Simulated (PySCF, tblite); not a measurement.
# C7H12Ge: geometry, infrared bands and NMR shifts

Aim: predict the infrared bands and NMR shifts of C7H12Ge (`C=C(C)[C@H]1C=C[CH2][GeH2]1`).

Programs: tblite 0.8.0 and PySCF 2.14.0, with density-fitted response routines of our own. Each step states its level of theory. These are calculated values for one molecule in the gas phase, unless marked as measured. Atoms count from 0, in the outputs and in this text.

### 1 Starting geometry

20 atoms, charge 0, multiplicity 1; geometry from: force field or distance geometry start.

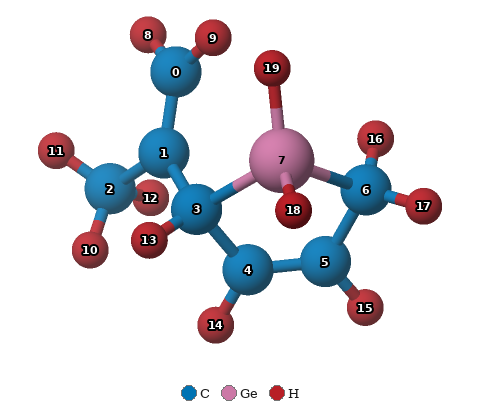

As it starts; carbon blue, germanium pink, hydrogen red, atoms numbered.

### 2 Optimising the geometry with GFN2-xTB

Job settings and geometry (Å):

```
{"job": {"kind": "relax", "xc": "GFN2-xTB", "basis": "xTB"}, "charge": 0, "multiplicity": 1}
C      1.409800    -0.445300     1.461600
C      1.246900    -0.004000     0.209400
C      2.284600    -0.465500    -0.792600
C      0.183800     0.878600    -0.273000
C     -0.562800     0.151600    -1.309600
C     -1.641000    -0.469300    -1.045500
C     -2.169800    -0.490300     0.327200
Ge    -1.280000     1.117600     1.012000
H      2.250100    -1.108400     1.720900
H      0.740900    -0.198000     2.287200
H      2.192600     0.259000    -1.651000
H      3.299500    -0.425900    -0.385200
H      1.956700    -1.456400    -1.114600
H      0.544600     1.839700    -0.661400
H     -0.146000     0.186700    -2.368700
H     -2.220200    -1.022700    -1.832900
H     -1.851300    -1.386000     0.905300
H     -3.270000    -0.351300     0.360300
H     -2.115500     2.375500     0.674400
H     -0.857900     1.025100     2.473200
```

Started as:

```
> OMP_NUM_THREADS=1 python probes_run.py task.json out
```

The driver reads the jobs from task.json and runs them one after another.

Output:

```text
step      E/eV     max force
  0    -624.11911    4.684
  1    -624.34907    3.683
  2    -624.50644    0.613
  3    -624.54278    0.559
  4    -624.57808    0.657
  5    -624.60105    0.462
  6    -624.61652    0.343
  7    -624.63274    0.335
  8    -624.64522    0.363
  9    -624.65587    0.254
 10    -624.66285    0.154
 11    -624.66747    0.158
 12    -624.67086    0.144
 13    -624.67369    0.113
 14    -624.67584    0.076
 15    -624.67738    0.088
 16    -624.67870    0.080
 17    -624.67998    0.093
 18    -624.68114    0.076
 19    -624.68221    0.088
 20    -624.68338    0.100
 21    -624.68486    0.110
 22    -624.68649    0.105
 23    -624.68789    0.078
 24    -624.68900    0.077
 25    -624.69010    0.083
 26    -624.69138    0.096
 27    -624.69267    0.074
 28    -624.69366    0.069
 29    -624.69441    0.066
 30    -624.69525    0.068
 31    -624.69642    0.092
 32    -624.69775    0.103
 33    -624.69897    0.078
 34    -624.70010    0.080
 35    -624.70145    0.081
 36    -624.70338    0.113
 37    -624.70577    0.126
 38    -624.70804    0.097
 39    -624.70966    0.081
 40    -624.71095    0.075
 41    -624.71231    0.078
 42    -624.71340    0.107
 43    -624.71417    0.106
 44    -624.71518    0.084
 45    -624.71633    0.072
 46    -624.71743    0.104
 47    -624.71899    0.110
 48    -624.72030    0.077
 49    -624.72141    0.073
 50    -624.72242    0.068
 51    -624.72356    0.081
 52    -624.72473    0.092
 53    -624.72530    0.158
 54    -624.72663    0.077
 55    -624.72758    0.065
 56    -624.72972    0.082
 57    -624.73055    0.069
 58    -624.73144    0.061
 59    -624.73195    0.057
 60    -624.73247    0.045
 61    -624.73304    0.058
 62    -624.73365    0.055
 63    -624.73411    0.048
 64    -624.73444    0.045
 65    -624.73477    0.045
 66    -624.73514    0.051
 67    -624.73566    0.053
 68    -624.73631    0.057
 69    -624.73723    0.060
 70    -624.73846    0.071
 71    -624.73999    0.081
 72    -624.73895    0.255
 73    -624.74233    0.138
 74    -624.74364    0.107
 75    -624.74598    0.108
 76    -624.74735    0.092
 77    -624.74872    0.096
 78    -624.75053    0.096
 79    -624.75322    0.148
 80    -624.75697    0.140
 81    -624.75896    0.187
 82    -624.76360    0.132
 83    -624.76672    0.100
 84    -624.77047    0.124
 85    -624.77358    0.128
 86    -624.77660    0.101
 87    -624.77887    0.082
 88    -624.78045    0.085
 89    -624.78181    0.094
 90    -624.78314    0.113
 91    -624.78468    0.090
 92    -624.78657    0.083
 93    -624.78744    0.098
 94    -624.78876    0.087
 95    -624.79003    0.097
 96    -624.79188    0.099
 97    -624.79363    0.122
 98    -624.79620    0.141
 99    -624.79849    0.120
100    -624.80097    0.072
101    -624.80171    0.069
102    -624.80277    0.079
103    -624.80332    0.071
104    -624.80408    0.079
105    -624.80494    0.073
106    -624.80618    0.077
107    -624.80728    0.058
108    -624.80846    0.074
109    -624.80954    0.088
110    -624.81061    0.077
111    -624.81176    0.072
112    -624.81268    0.091
113    -624.81361    0.071
114    -624.81446    0.059
115    -624.81530    0.046
116    -624.81596    0.060
117    -624.81722    0.078
118    -624.81838    0.080
119    -624.81989    0.102
120    -624.82169    0.115
121    -624.82379    0.122
122    -624.82580    0.095
123    -624.82581    0.215
124    -624.82915    0.137
125    -624.83078    0.077
126    -624.83432    0.135
127    -624.83547    0.073
128    -624.83702    0.072
129    -624.83796    0.059
130    -624.83885    0.053
131    -624.83949    0.077
132    -624.83999    0.060
133    -624.84045    0.069
134    -624.84118    0.066
135    -624.84154    0.059
136    -624.84206    0.047
137    -624.84261    0.054
138    -624.84328    0.052
139    -624.84382    0.047
140    -624.84423    0.054
141    -624.84460    0.066
142    -624.84510    0.052
143    -624.84584    0.047
144    -624.84639    0.055
145    -624.84687    0.059
146    -624.84728    0.059
147    -624.84781    0.064
148    -624.84853    0.081
149    -624.84960    0.125
150    -624.85082    0.118
151    -624.85222    0.082
152    -624.85348    0.081
153    -624.85480    0.065
154    -624.85551    0.073
155    -624.85653    0.069
156    -624.85705    0.124
157    -624.85816    0.063
158    -624.85896    0.042
159    -624.85996    0.063
160    -624.86061    0.074
161    -624.86130    0.073
162    -624.86205    0.067
163    -624.86292    0.059
164    -624.86375    0.059
165    -624.86433    0.033
166    -624.86461    0.023
167    -624.86475    0.020
168    -624.86485    0.021
169    -624.86493    0.017
170    -624.86499    0.015
171    -624.86504    0.018
172    -624.86509    0.016
173    -624.86513    0.013
174    -624.86517    0.019
175    -624.86522    0.015
176    -624.86527    0.018
177    -624.86533    0.019
178    -624.86539    0.019
179    -624.86544    0.017
180    -624.86547    0.012
181    -624.86550    0.010
```

Step by step: (not every step is listed)

```csv
step,energy from step 0 (eV),largest force (eV/Å)
0,0.0000,4.6837
1,-0.2300,3.6834
2,-0.3873,0.6128
3,-0.4237,0.5590
4,-0.4590,0.6569
5,-0.4819,0.4617
6,-0.4974,0.3431
7,-0.5136,0.3352
8,-0.5261,0.3631
24,-0.5699,0.0770
40,-0.5918,0.0752
56,-0.6106,0.0816
72,-0.6198,0.2546
88,-0.6613,0.0848
104,-0.6850,0.0786
120,-0.7026,0.1146
136,-0.7229,0.0472
152,-0.7344,0.0805
168,-0.7457,0.0210
176,-0.7462,0.0181
177,-0.7462,0.0194
178,-0.7463,0.0191
179,-0.7463,0.0167
180,-0.7464,0.0122
181,-0.7464,0.0099
```

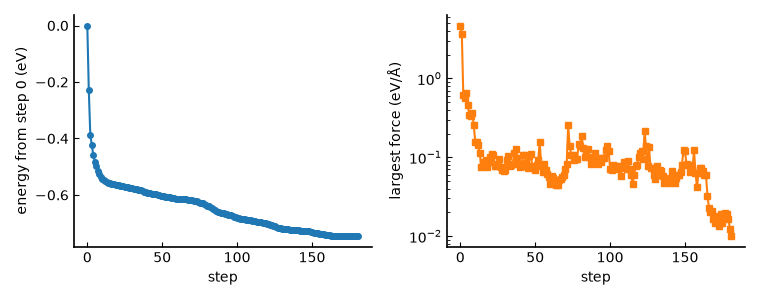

Energy and largest force along the relaxation.

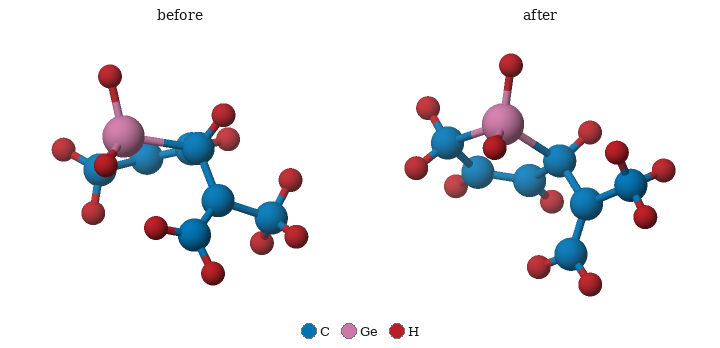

Before and after, at one scale.

Distances of close pairs at the start and the end, largest changes first:

```csv
bond,before (Å),after (Å),change (Å)
C4–H14,1.139,1.081,-0.057
C4–C5,1.272,1.322,+0.050
C3–Ge7,1.962,2.006,+0.044
C5–H15,1.123,1.082,-0.041
Ge7–H18,1.547,1.511,-0.036
C2–H10,1.127,1.093,-0.034
C1–C3,1.464,1.497,+0.033
C3–C4,1.470,1.501,+0.031
```

The end geometry stands in the next job.

### 3 Harmonic vibrations with GFN2-xTB

Job settings and geometry (Å):

```
{"job": {"kind": "ir", "xc": "GFN2-xTB", "basis": "xTB"}, "charge": 0, "multiplicity": 1}
C      1.506332    -1.418367     0.542750
C      1.390954    -0.245258    -0.061565
C      2.519316     0.736450    -0.141073
C      0.110678     0.231248    -0.673705
C     -0.844493    -0.872301    -1.023844
C     -2.052698    -0.928076    -0.489361
C     -2.511964     0.113009     0.488325
Ge    -0.960419     1.342778     0.607815
H      2.432291    -1.733296     0.993970
H      0.684193    -2.111758     0.597624
H      2.192729     1.701644     0.253363
H      3.381083     0.395367     0.426446
H      2.820459     0.886211    -1.178135
H      0.350009     0.800535    -1.578070
H     -0.498534    -1.617600    -1.726970
H     -2.745839    -1.721172    -0.735898
H     -2.765200    -0.352192     1.442506
H     -3.417529     0.601160     0.123825
H     -1.248425     2.753900     0.149889
H     -0.348091     1.448396     1.979072
```

Output:

```text
mode    cm-1     km/mol
  1      38.3      0.88
  2      55.1      0.11
  3     125.6      0.03
  4     157.9      0.25
  5     192.3      0.18
  6     295.2      6.17
  7     366.6      2.12
  8     380.0     12.02
  9     395.9     19.94
 10     455.1      4.43
 11     507.1      6.29
 12     520.9      3.94
 13     558.1     21.98
 14     598.0    170.54
 15     625.9     12.32
 16     709.8     53.09
 17     723.2     14.54
 18     778.4     26.51
 19     800.6     15.50
 20     833.5    213.26
 21     877.6     27.63
 22     906.8      9.05
 23     912.6      0.21
 24     970.0      4.63
 25     983.1      3.06
 26    1003.8      9.07
 27    1035.7      3.68
 28    1043.6     12.57
 29    1091.2      8.21
 30    1100.9     19.13
 31    1162.0      4.85
 32    1203.9      7.84
 33    1217.2      6.60
 34    1290.7     28.98
 35    1320.5     25.59
 36    1395.8      5.63
 37    1417.2      3.83
 38    1440.6      5.05
 39    1476.6      3.71
 40    1483.7      2.95
 41    1708.5     20.27
 42    1719.1     21.77
 43    1903.8    317.00
 44    1991.5    521.63
 45    2898.6     43.26
 46    2942.4     34.20
 47    2964.9     28.02
 48    2967.0     41.68
 49    2999.9     30.64
 50    3044.6     33.28
 51    3047.4     27.59
 52    3064.0     96.86
 53    3099.6     22.31
 54    3124.2     52.48
```

Which atoms move in the most intense modes:

```csv
cm⁻¹,km/mol,atoms
598,170.5,"H19 53 %, H18 37 %"
710,53.1,"H15 19 %, H14 11 %, H8 11 %, H16 10 %"
834,213.3,"H18 48 %, H19 48 %"
1904,317.0,"H18 74 %, H19 25 %"
1992,521.6,"H19 74 %, H18 24 %"
2899,43.3,H13 93 %
3064,96.9,"H14 60 %, H15 31 %"
3124,52.5,"H9 54 %, H8 36 %"
```

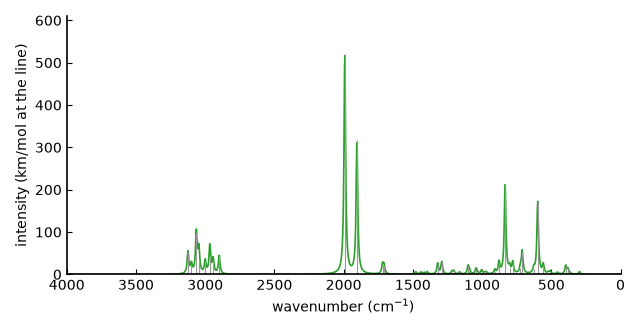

The infrared spectrum from these modes, unscaled. Lines are broadened to a width of 14 cm⁻¹ (Lorentzian).

### 4 NMR shieldings: PBE0/pcSseg-1

The job, as its differences from that of step 3:

```diff
@@ -1,2 +1,2 @@
-{"job": {"kind": "ir", "xc": "GFN2-xTB", "basis": "xTB"}, "charge": 0, "multiplicity": 1}
+{"job": {"kind": "nmr", "xc": "PBE0", "basis": "pcSseg-1"}, "charge": 0, "multiplicity": 1}
 C      1.506332    -1.418367     0.542750
```

Level: GIAO PBE0/pcSseg-1 NMR shielding, non-relativistic, gas phase.

Output:

```text
coarse grid: 73344 points
cycle   1  E = -2349.9784165100  dE =  3.054e-01  |g| = 9.515e-01  |ddm| = 4.172e+00
cycle   2  E = -2349.9395380945  dE =  3.888e-02  |g| = 9.995e-01  |ddm| = 1.242e+00
cycle   3  E = -2350.0749268906  dE = -1.354e-01  |g| = 9.713e-02  |ddm| = 8.065e-01
cycle   4  E = -2350.0765941560  dE = -1.667e-03  |g| = 4.151e-02  |ddm| = 1.337e-01
cycle   5  E = -2350.0770120103  dE = -4.179e-04  |g| = 8.988e-03  |ddm| = 4.248e-02
cycle   6  E = -2350.0770294289  dE = -1.742e-05  |g| = 3.364e-03  |ddm| = 1.019e-02
cycle   7  E = -2350.0770320688  dE = -2.640e-06  |g| = 6.948e-04  |ddm| = 3.260e-03
final grid: 155960 points
cycle   8  E = -2350.0770721267  dE =  1.642e-08  |g| = 9.448e-04  |ddm| = 3.407e-03
cycle   9  E = -2350.0770717957  dE =  3.310e-07  |g| = 1.496e-03  |ddm| = 2.718e-03
cycle  10  E = -2350.0770723555  dE = -5.598e-07  |g| = 1.621e-04  |ddm| = 1.556e-03
cycle  11  E = -2350.0770723620  dE = -6.567e-09  |g| = 3.181e-05  |ddm| = 1.802e-04
cycle  12  E = -2350.0770723622  dE = -2.065e-10  |g| = 7.738e-06  |ddm| = 3.646e-05
converged SCF energy = -2350.0770723622

GIAO shielding tensors (ppm)
atom      isotropic    diamagn.    paramagn.     s11        s22        s33       span
  0 C       74.706     253.797    -179.091    -24.414     91.948    156.583    180.997
  1 C       29.801     261.591    -231.790    -91.549     21.722    159.229    250.778
  2 C      158.478     245.838     -87.360    140.000    148.294    187.140     47.140
  3 C      141.264     249.343    -108.079    119.797    138.741    165.252     45.455
  4 C       44.899     254.999    -210.100    -61.892     62.948    133.640    195.532
  5 C       47.026     255.723    -208.697    -58.753     60.520    139.313    198.066
  6 C      168.457     253.642     -85.185    151.281    159.794    194.296     43.015
  7 Ge    1434.333    2755.674   -1321.340   1323.282   1411.728   1567.990    244.708
  8 H       26.767      30.971      -4.205     24.342     25.272     30.685      6.343
  9 H       26.865      33.267      -6.402     24.187     24.261     32.146      7.959
 10 H       29.876      29.870       0.006     25.091     30.921     33.614      8.523
 11 H       29.704      29.080       0.624     25.632     27.812     35.668     10.036
 12 H       29.704      28.597       1.107     26.055     27.627     35.429      9.373
 13 H       28.801      33.121      -4.320     24.960     27.213     34.231      9.270
 14 H       25.686      32.673      -6.987     23.520     26.603     26.936      3.416
 15 H       25.456      30.825      -5.368     22.862     26.069     27.438      4.576
 16 H       29.700      30.533      -0.832     24.951     26.738     37.411     12.460
 17 H       29.821      29.566       0.255     24.453     27.130     37.881     13.428
 18 H       27.119      29.835      -2.716     20.391     21.839     39.127     18.736
 19 H       27.733      30.063      -2.330     21.179     23.230     38.790     17.611
```

Run time: 1.7 min. Hardware: 1 thread of Arm Neoverse N1, shared host; peak memory 0.94 GiB.

The references, computed at this level on geometries of the same kind, shield at (ppm): ¹H TMS 31.72, ¹³C TMS 186.9, ⁷³Ge GeMe4 1331. Their shielding less the atom's gives the shift. The references are single molecules in the gas phase. Atoms listed in one row are averaged.

```csv
atoms,environment,σ (ppm),δ (ppm)
C1,fully substituted alkene carbon,29.8,157.1
C4,alkene CH,44.9,142.0
C5,alkene CH,47.0,139.9
C0,terminal =CH2 carbon,74.7,112.2
C3,allylic sp3 CH bonded to Ge,141.3,45.7
C2,allylic methyl carbon,158.5,28.4
C6,allylic sp3 CH2 bonded to Ge,168.5,18.5
H15,hydrogen on an alkene CH,25.46,6.26
H14,hydrogen on an alkene CH,25.69,6.03
H8,hydrogen on a terminal =CH2 carbon,26.77,4.95
H9,hydrogen on a terminal =CH2 carbon,26.86,4.85
H18,"hydrogen on a germanium bonded to 2 C, in a 5-membered ring",27.12,4.60
H19,"hydrogen on a germanium bonded to 2 C, in a 5-membered ring",27.73,3.98
H13,hydrogen on an allylic sp3 CH bonded to Ge,28.80,2.92
H16,hydrogen on an allylic sp3 CH2 bonded to Ge,29.70,2.02
"H10, H11, H12",hydrogen on an allylic methyl carbon,29.76,1.96
H17,hydrogen on an allylic sp3 CH2 bonded to Ge,29.82,1.90
Ge7,"germanium bonded to 2 C, 2 H, in a 5-membered ring",1434,-103
```

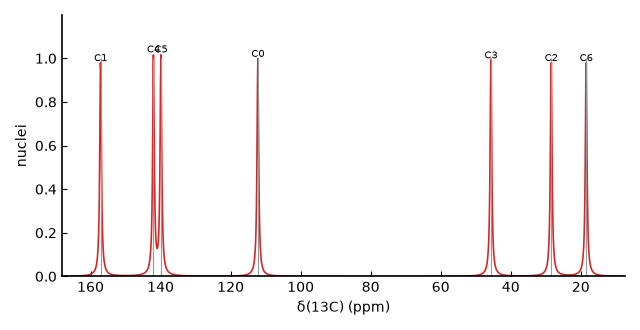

¹³C lines at the computed shifts, without couplings. Lines are broadened to a width of 0.55 ppm (Lorentzian).

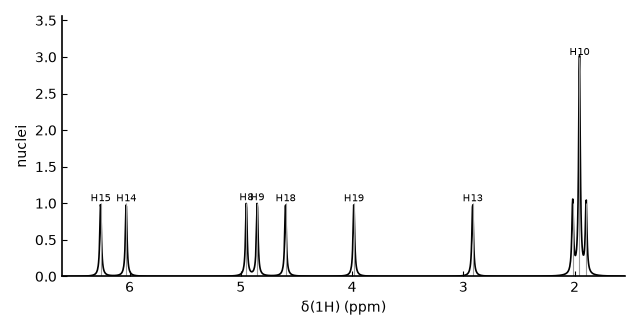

¹H lines at the computed shifts, without couplings. Lines are broadened to a width of 0.02 ppm (Lorentzian).

The run also stored atomic charges by several schemes (e):

```csv
atoms,Mulliken,IAO,Hirshfeld,ESP fit
C0,-0.06,-0.36,-0.13,-0.60
C1,-0.40,0.04,0.01,0.25
C2,-0.14,-0.42,-0.12,-0.56
C3,-0.42,-0.34,-0.10,0.11
C4,-0.07,-0.16,-0.05,-0.41
C5,-0.14,-0.15,-0.05,-0.01
C6,-0.43,-0.51,-0.15,-0.26
Ge7,0.49,0.61,0.34,0.28
```

ESP fit charges:

C0 -0.60; C1 0.25; C2 -0.56; C3 0.11; C4 -0.41; C5 -0.01; C6 -0.26; Ge7 0.28; H8 0.20; H9 0.20; H10 0.13; H11 0.18; H12 0.15; H13 0.05; H14 0.17; H15 0.09; H16 0.10; H17 0.09; H18 -0.09; H19 -0.07

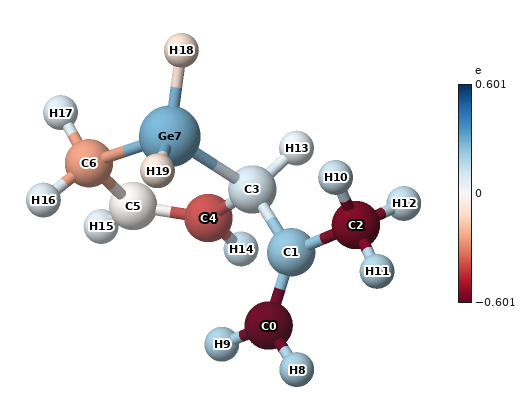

ESP fit charges, as colours on the atoms.

Mayer bond orders: C0–C1 1.98, C1–C2 1.05, C1–C3 0.97, C3–C4 0.99, C4–C5 1.91, C5–C6 1.01, C6–Ge7 0.95, Ge7–C3 0.86.

Ring of atoms C3, C4, C5, C6, Ge7: NICS(0) -3.3, NICS(1) -3.3, NICS(1)zz -1.7 ppm (means of both faces).

Orbitals, density, ELF and potential are computed afterwards from the orbital file.

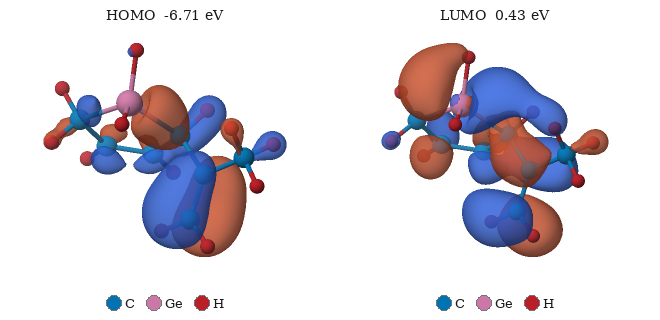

PBE0/pcSseg-1 orbitals near the gap, drawn at the value that encloses 70 % of each; the two colours are the two signs.

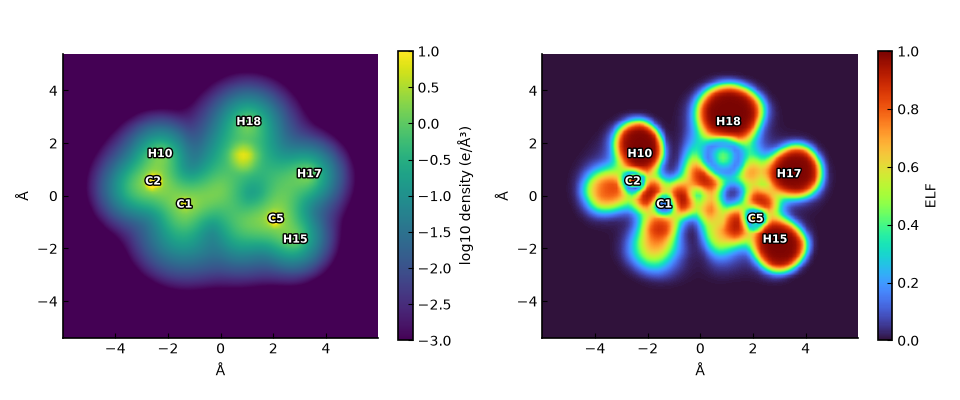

Density (left) and ELF (right) in a plane through or near 7 of the atoms.

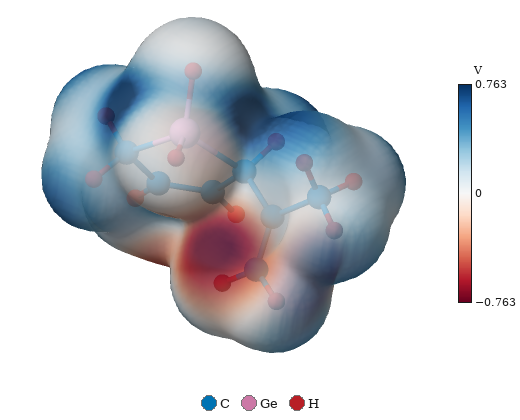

The potential that a unit positive charge feels on the 0.002 e/bohr³ surface, from -0.76 V near C0 to 0.76 V near H10.

### 5 Results

| quantity | value |
| --- | --- |
| strongest single infrared mode (GFN2-xTB) | 1992 cm⁻¹, 522 km/mol |
| zero-point energy (GFN2-xTB) | 100.0 kcal/mol |
| ¹³C shifts against TMS (PBE0/pcSseg-1) | 157.1, 142.0, 139.9, 112.2, 45.7, 28.4, 18.5 ppm |
| ¹H shifts against TMS (PBE0/pcSseg-1, means over atoms taken as alike) | 6.26, 6.03, 4.95, 4.85, 4.60, 3.98, 2.92, 2.02, 1.96, 1.90 ppm |
| ⁷³Ge shifts against GeMe4 (PBE0/pcSseg-1) | -103 ppm |
| surface potential, least and greatest | -0.76 V and 0.76 V |

Over 181 steps the energy fell by 0.746 eV; of the close pairs, C4–H14 changed most, 1.139 to 1.081 Å. All 54 modes are real, so the xTB geometry is a minimum. The strongest single mode, at 1992 cm⁻¹, moves mainly H19. GFN2-xTB is a fitted tight-binding method: band positions and strengths are rough. Its intensities can rank the bands wrongly. Spin-orbit coupling is left out, which matters for shieldings and couplings at and beside the heavy atoms.
